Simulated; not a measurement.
Run report: C₃H₂F₄, geometry relaxation

C₃H₂F₄, computed with HF/6-31G**, RHF.

The run did not end well. The atoms were displaced at random from an optimised geometry.

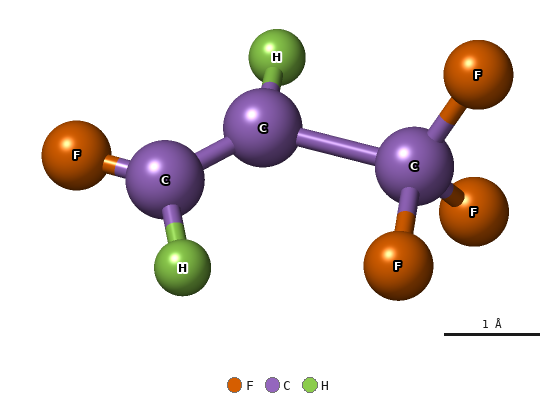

The structure as given in the input (ball-and-stick view, seen at a tilt). Bond lengths as drawn: C–C 1.22 to 1.69 Å, C–F 1.04 to 1.47 Å and C–H 1.17 to 1.18 Å.

Input:
```yaml
crystal:
  periodic: [false, false, false]
  atoms:
    - {symbol: F, position_ang: [0.566673, -1.899611, 1.322431]}
    - {symbol: C, position_ang: [0.585428, -1.185855, 0.566326]}
    - {symbol: C, position_ang: [-0.092194, -0.167462, 0.620904]}
    - {symbol: C, position_ang: [-0.320432, 0.998388, -0.582429]}
    - {symbol: F, position_ang: [-1.420939, 1.006159, -1.072939]}
    - {symbol: F, position_ang: [-0.067796, 2.175020, -0.201863]}
    - {symbol: F, position_ang: [0.629178, 0.574484, -1.624730]}
    - {symbol: H, position_ang: [1.110713, -1.349191, -0.466350]}
    - {symbol: H, position_ang: [-0.947482, 0.109248, 1.385294]}
basis:
  gaussian:
    orbitals: 6-31G_st__st_-spherical.json
    fitting: {mean_field: def2-universal-jkfit}
accuracy: low
relax:
  max_steps: 1
  f_tol: 0.001
hamiltonian:
  xc: hf
```

Machine: 1 thread of Arm Neoverse V1, 112 GiB of memory available, shared host.

Run as:
```bash
dft run job.yaml --threads 1 --pin off --max-ram 3480MiB --events-out events.jsonl --progress --plain --runs-dir runs
```

What the program printed:
```
The last accepted step is kept in runs//last_step.txt (removed where the run ends without a failure and the disk answers)
Functional definition: HF
  name "HF"
  exchange = exact_x
  correlation = 0
569 factors; integrals over basis functions are off by at most 2.5e-1 eV
mean field evaluation 1: about -13935.7247 eV, gradient 4.6e1 eV
mean field evaluation 2: about -13938.9937 eV, gradient 2.5e1 eV
mean field evaluation 4: about -13939.9841 eV, gradient 1.2e0 eV
mean field -13939.98746313 eV, -512.2850904073 hartree, gradient 1.1e-5 eV, S^2 0.000000; 0 other end points of the search recorded, 0 dependent functions left out
the calculation of the forces begins
reference -13939.98746313 eV, -512.2850904073 hartree; 28, 28 occupied and 80, 80 virtual orbitals, 569 factors
relax step   1: F+E_penalty+E_count = -13939.98746313 eV  Δ(F+E_penalty+E_count) = +0.000e0 eV  max|allowed force component| = 2.676e1 eV/Å  Δτ_max = 0.0000 Å  (29 SCF iters, accepted)
this run last wrote the structure of step 1 to runs//last_step.txt
Error: geometry relaxation did not converge after 1 steps: max|allowed force component| = 2.68e1 eV/Å (threshold 1.0e-3). Raise `relax.max_steps` over both its present limit and 1, loosen `relax.f_tol`, or start from a geometry closer to equilibrium. Where this run's directory can be resumed (`checkpoint.write`), a resume goes on for up to `relax.max_steps` more
```

Outcome:

| quantity | value |
| --- | --- |
| outcome | not converged |
| wall time | 1.2 s |
| peak memory | 0.3 GiB |

Some settings of this run were drawn to be unusual or wrong (walk_max_steps set to 1 (from default)). The run did not converge: “geometry relaxation did not converge after 1 steps: max|allowed force component| = 2.68e1 eV/Å (threshold 1.0e-3). Raise `relax.max_steps` over both its present limit and 1, loosen `relax.f_tol`, or start from a geometry closer to equilibrium …” Its last values are not results. The input asks for low accuracy.
